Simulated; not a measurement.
**Run report: CH6FNSi, geometry relaxation (part 1 of 2)**

- system: CH6FNSi, SMILES CN[SiH2]F
- method: HF/STO-3G, RHF

The geometry comes from this level: PBE0-D4/def2-TZVP. Figures and captions count atoms from 1; the log counts them from 0 in places.

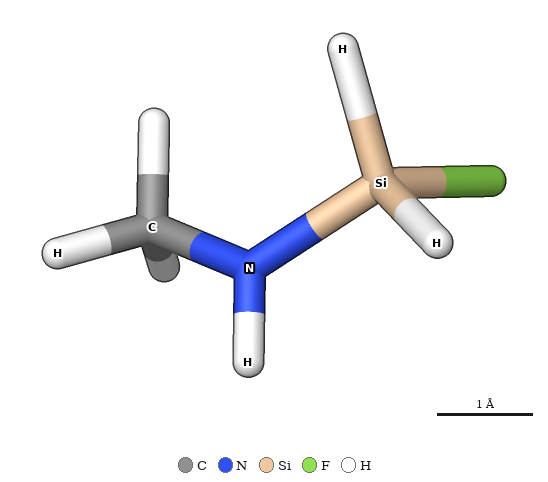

**Figure 1.** The structure as given in the input (stick view, seen at a tilt).

The input:
```yaml
crystal:
  periodic: [false, false, false]
  atoms:
    - {symbol: C, position_ang: [-0.849800, 0.857200, -0.709100]}
    - {symbol: "N", position_ang: [-0.509200, -0.078400, 0.343000]}
    - {symbol: Si, position_ang: [1.025800, -0.740400, 0.610900]}
    - {symbol: F, position_ang: [1.444900, -1.904300, -0.413400]}
    - {symbol: H, position_ang: [-1.310500, 0.373600, -1.577700]}
    - {symbol: H, position_ang: [-1.532000, 1.630300, -0.344200]}
    - {symbol: H, position_ang: [0.055800, 1.360600, -1.055300]}
    - {symbol: H, position_ang: [-1.307300, -0.518400, 0.772500]}
    - {symbol: H, position_ang: [1.028500, -1.356200, 1.956800]}
    - {symbol: H, position_ang: [2.036700, 0.324700, 0.419600]}
basis:
  gaussian:
    orbitals: STO-3G
magnetization:
  spin_polarized: false
hamiltonian:
  xc: hf
relax:
  f_tol: 0.002
output: {orbitals: {seedname: orbitals}}
```

Launched with:
```bash
dft run in.yaml --threads 1 --pin off --max-ram 3480MiB --events-out events.jsonl --progress --plain --runs-dir runs
```

Output:
```
The last accepted step is kept in runs//last_step.txt (removed where the run ends without a failure and the disk answers)
Functional definition: HF
  name "HF"
  exchange = exact_x
  correlation = 0
430 factors; integrals over basis functions are off by at most 1.2e-5 eV
mean field evaluation 1: about -13013.4336 eV, gradient 2.1e1 eV
mean field evaluation 2: about -13013.5526 eV, gradient 2.1e1 eV
mean field evaluation 4: about -13015.3761 eV, gradient 1.2e0 eV
mean field evaluation 8: about -13015.3845 eV, gradient 2.1e-2 eV
mean field -13015.38453215 eV, -478.3065594120 hartree, gradient 5.3e-5 eV, S^2 0.000000; 0 other end points of the search recorded, 0 dependent functions left out
the calculation of the forces begins
reference -13015.38453215 eV, -478.3065594120 hartree; 21, 21 occupied and 9, 9 virtual orbitals, 430 factors
relax step   1: F+E_penalty+E_count = -13015.38453215 eV  Δ(F+E_penalty+E_count) = +0.000e0 eV  max|allowed force component| = 1.664e0 eV/Å  Δτ_max = 0.0000 Å  (27 SCF iters, accepted)
these checks for a lower state are left out or cut short: starts, cluster_reference, orbital_swaps, neighbouring_geometries, increment
430 factors; integrals over basis functions are off by at most 1.1e-5 eV
mean field evaluation 16: about -13015.5088 eV, gradient 1.0e-5 eV
mean field -13015.50876661 eV, -478.3111249443 hartree, gradient 1.0e-5 eV, S^2 0.000000; 0 other end points of the search recorded, 0 dependent functions left out
the calculation of the forces begins
reference -13015.50876661 eV, -478.3111249443 hartree; 21, 21 occupied and 9, 9 virtual orbitals, 430 factors
relax step   2: F+E_penalty+E_count = -13015.50876661 eV  Δ(F+E_penalty+E_count) = -1.242e-1 eV  max|allowed force component| = 3.596e-1 eV/Å  Δτ_max = 0.0788 Å  (23 SCF iters, accepted)
these checks for a lower state are left out or cut short: starts, cluster_reference, orbital_swaps, neighbouring_geometries, increment
430 factors; integrals over basis functions are off by at most 1.1e-5 eV
mean field -13015.51924209 eV, -478.3115099111 hartree, gradient 7.9e-6 eV, S^2 0.000000; 0 other end points of the search recorded, 0 dependent functions left out
the calculation of the forces begins
reference -13015.51924209 eV, -478.3115099111 hartree; 21, 21 occupied and 9, 9 virtual orbitals, 430 factors
relax step   3: F+E_penalty+E_count = -13015.51924209 eV  Δ(F+E_penalty+E_count) = -1.048e-2 eV  max|allowed force component| = 1.586e-1 eV/Å  Δτ_max = 0.0381 Å  (23 SCF iters, accepted)
these checks for a lower state are left out or cut short: starts, cluster_reference, orbital_swaps, neighbouring_geometries, increment
430 factors; integrals over basis functions are off by at most 1.1e-5 eV
mean field evaluation 32: about -13015.5310 eV, gradient 7.5e-6 eV
mean field -13015.53098579 eV, -478.3119414842 hartree, gradient 7.5e-6 eV, S^2 0.000000; 0 other end points of the search recorded, 0 dependent functions left out
the calculation of the forces begins
reference -13015.53098579 eV, -478.3119414842 hartree; 21, 21 occupied and 9, 9 virtual orbitals, 430 factors
relax step   4: F+E_penalty+E_count = -13015.53098579 eV  Δ(F+E_penalty+E_count) = -1.174e-2 eV  max|allowed force component| = 2.572e-1 eV/Å  Δτ_max = 0.0993 Å  (30 SCF iters, accepted)
these checks for a lower state are left out or cut short: starts, cluster_reference, orbital_swaps, neighbouring_geometries, increment
430 factors; integrals over basis functions are off by at most 1.2e-5 eV
mean field -13015.53833470 eV, -478.3122115516 hartree, gradient 1.0e-5 eV, S^2 0.000000; 0 other end points of the search recorded, 0 dependent functions left out
the calculation of the forces begins
reference -13015.53833470 eV, -478.3122115516 hartree; 21, 21 occupied and 9, 9 virtual orbitals, 430 factors
relax step   5: F+E_penalty+E_count = -13015.53833470 eV  Δ(F+E_penalty+E_count) = -7.349e-3 eV  max|allowed force component| = 2.321e-1 eV/Å  Δτ_max = 0.0630 Å  (23 SCF iters, accepted)
these checks for a lower state are left out or cut short: starts, cluster_reference, orbital_swaps, neighbouring_geometries, increment
430 factors; integrals over basis functions are off by at most 1.4e-5 eV
mean field -13015.54312016 eV, -478.3123874140 hartree, gradient 8.3e-6 eV, S^2 0.000000; 0 other end points of the search recorded, 0 dependent functions left out
the calculation of the forces begins
reference -13015.54312016 eV, -478.3123874140 hartree; 21, 21 occupied and 9, 9 virtual orbitals, 430 factors
relax step   6: F+E_penalty+E_count = -13015.54312016 eV  Δ(F+E_penalty+E_count) = -4.785e-3 eV  max|allowed force component| = 2.772e-1 eV/Å  Δτ_max = 0.1200 Å  (29 SCF iters, accepted)
these checks for a lower state are left out or cut short: starts, cluster_reference, orbital_swaps, neighbouring_geometries, increment
430 factors; integrals over basis functions are off by at most 1.4e-5 eV
mean field -13015.54474533 eV, -478.3124471379 hartree, gradient 8.8e-6 eV, S^2 0.000000; 0 other end points of the search recorded, 0 dependent functions left out
the calculation of the forces begins
reference -13015.54474533 eV, -478.3124471379 hartree; 21, 21 occupied and 9, 9 virtual orbitals, 430 factors
relax step   7: F+E_penalty+E_count = -13015.54474533 eV  Δ(F+E_penalty+E_count) = -1.625e-3 eV  max|allowed force component| = 4.709e-2 eV/Å  Δτ_max = 0.0374 Å  (23 SCF iters, accepted)
these checks for a lower state are left out or cut short: starts, cluster_reference, orbital_swaps, neighbouring_geometries, increment
430 factors; integrals over basis functions are off by at most 1.4e-5 eV
mean field -13015.54491093 eV, -478.3124532235 hartree, gradient 8.3e-6 eV, S^2 0.000000; 0 other end points of the search recorded, 0 dependent functions left out
the calculation of the forces begins
reference -13015.54491093 eV, -478.3124532235 hartree; 21, 21 occupied and 9, 9 virtual orbitals, 430 factors
relax step   8: F+E_penalty+E_count = -13015.54491093 eV  Δ(F+E_penalty+E_count) = -1.656e-4 eV  max|allowed force component| = 2.077e-2 eV/Å  Δτ_max = 0.0112 Å  (24 SCF iters, accepted)
these checks for a lower state are left out or cut short: starts, cluster_reference, orbital_swaps, neighbouring_geometries, increment
430 factors; integrals over basis functions are off by at most 1.4e-5 eV
mean field evaluation 64: about -13015.5448 eV, gradient 1.7e-1 eV
mean field -13015.54495709 eV, -478.3124549198 hartree, gradient 8.3e-6 eV, S^2 0.000000; 0 other end points of the search recorded, 0 dependent functions left out
the calculation of the forces begins
reference -13015.54495709 eV, -478.3124549198 hartree; 21, 21 occupied and 9, 9 virtual orbitals, 430 factors
relax step   9: F+E_penalty+E_count = -13015.54495709 eV  Δ(F+E_penalty+E_count) = -4.616e-5 eV  max|allowed force component| = 9.683e-3 eV/Å  Δτ_max = 0.0027 Å  (25 SCF iters, accepted)
these checks for a lower state are left out or cut short: starts, cluster_reference, orbital_swaps, neighbouring_geometries, increment
430 factors; integrals over basis functions are off by at most 1.4e-5 eV
mean field -13015.54496418 eV, -478.3124551805 hartree, gradient 8.3e-6 eV, S^2 0.000000; 0 other end points of the search recorded, 0 dependent functions left out
the calculation of the forces begins
reference -13015.54496418 eV, -478.3124551805 hartree; 21, 21 occupied and 9, 9 virtual orbitals, 430 factors
relax step  10: F+E_penalty+E_count = -13015.54496418 eV  Δ(F+E_penalty+E_count) = -7.094e-6 eV  max|allowed force component| = 4.991e-3 eV/Å  Δτ_max = 0.0029 Å  (25 SCF iters, accepted)
these checks for a lower state are left out or cut short: starts, cluster_reference, orbital_swaps, neighbouring_geometries, increment
430 factors; integrals over basis functions are off by at most 1.4e-5 eV
mean field -13015.54496525 eV, -478.3124552198 hartree, gradient 8.3e-6 eV, S^2 0.000000; 0 other end points of the search recorded, 0 dependent functions left out
the calculation of the forces begins
reference -13015.54496525 eV, -478.3124552198 hartree; 21, 21 occupied and 9, 9 virtual orbitals, 430 factors
relax step  11: F+E_penalty+E_count = -13015.54496525 eV  Δ(F+E_penalty+E_count) = -1.069e-6 eV  max|allowed force component| = 8.379e-4 eV/Å  Δτ_max = 0.0009 Å  (25 SCF iters, accepted)
430 factors; integrals over basis functions are off by at most 1.4e-5 eV
mean field evaluation 96: about -13015.5466 eV, gradient 2.7e-5 eV
```

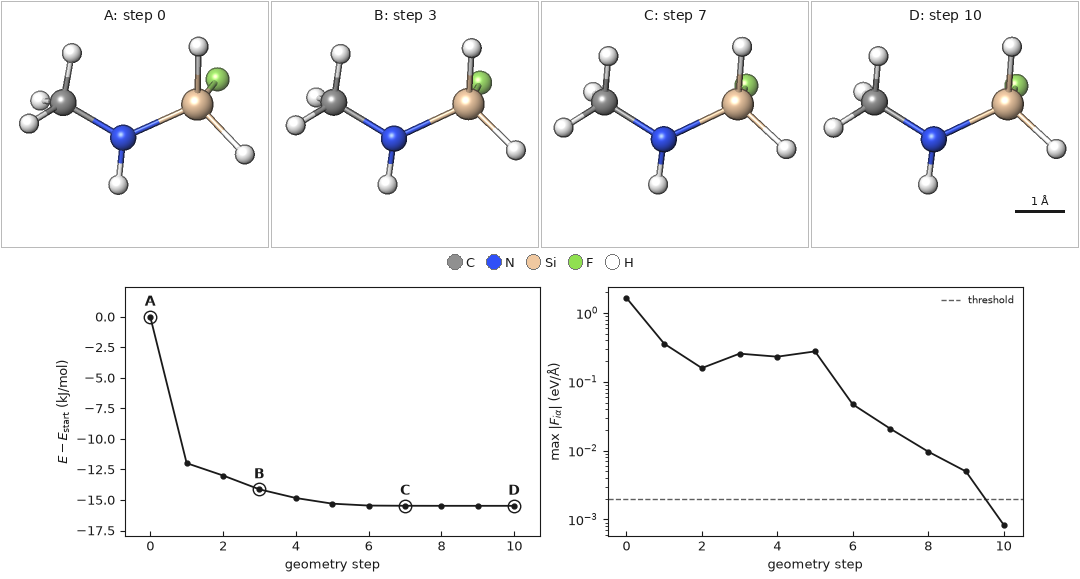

**Figure 2.** Frames of the relaxation (ball-and-stick view, seen on its broad side) above the curves, on which the letters mark them (the first geometry is step 0 here and step 1 in the log).

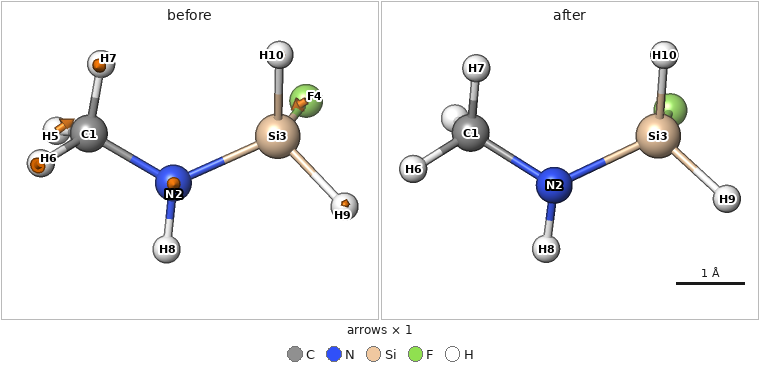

**Figure 3.** Before (left) and after (right) the relaxation, at one scale (ball-and-stick view, seen on its broad side). The orange arrows give the displacements, at true length. The largest move after the best rigid fit is that of H5, 0.33 Å. Largest moves by element: H 0.33 Å, F 0.29 Å, N 0.22 Å, C 0.03 Å, Si 0.01 Å. Among the contacts that change: Si3–H10 1.481 → 1.422 Å, N2–Si3 1.693 → 1.728 Å, C1–N2 1.449 → 1.471 Å, N2–H8 1.007 → 1.021 Å. Among the angles that change: C1–N2–Si3 125.5° → 120.2°, C1–N2–H8 113.9° → 109.8°, N2–Si3–F4 114.8° → 111.2°. The energy falls by 15.5 kJ/mol in 10 geometry steps. The largest force component goes from 1.7 to 0.00084 eV/Å. (Atoms are counted from 1 in the order of the input.)

```
mean field -13015.54496525 eV, -478.3124552198 hartree, gradient 8.3e-6 eV, S^2 0.000000; 1 other end points of the search recorded, 0 dependent functions left out
the calculation of the forces begins
reference -13015.54496525 eV, -478.3124552198 hartree; 21, 21 occupied and 9, 9 virtual orbitals, 430 factors
Total energy: -13015.54496525 eV, -478.3124552198 hartree
Atom 0 at    -0.819580     0.859312    -0.692417 Å, force    -0.000298    -0.000098     0.000155 eV/Å
Atom 1 at    -0.490372     0.065859     0.501670 Å, force     0.000019     0.000674    -0.000237 eV/Å
Atom 2 at     1.036214    -0.735877     0.617751 Å, force    -0.000522    -0.000670     0.000838 eV/Å
Atom 3 at     1.171074    -1.897238    -0.497376 Å, force     0.000223    -0.000457    -0.000325 eV/Å
Atom 4 at    -1.001387     0.256053    -1.588229 Å, force     0.000103     0.000157     0.000024 eV/Å
Atom 5 at    -1.711855     1.459868    -0.513367 Å, force    -0.000004    -0.000034    -0.000097 eV/Å
Atom 6 at    -0.001179     1.543321    -0.916879 Å, force     0.000039    -0.000032     0.000098 eV/Å
Atom 7 at    -1.301306    -0.487531     0.783446 Å, force     0.000051    -0.000164     0.000014 eV/Å
Atom 8 at     1.131511    -1.332516     1.905895 Å, force     0.000054     0.000177    -0.000245 eV/Å
Atom 9 at     2.069780     0.217451     0.402607 Å, force     0.000334     0.000446    -0.000226 eV/Å
Dipole moment:    -0.049654     0.014687     0.039051 e Å
```

The run behind this (10 atoms in its input) took 11 s (wall time) on one thread of Arm Neoverse V2. The host was shared with other jobs. The program was a development build.
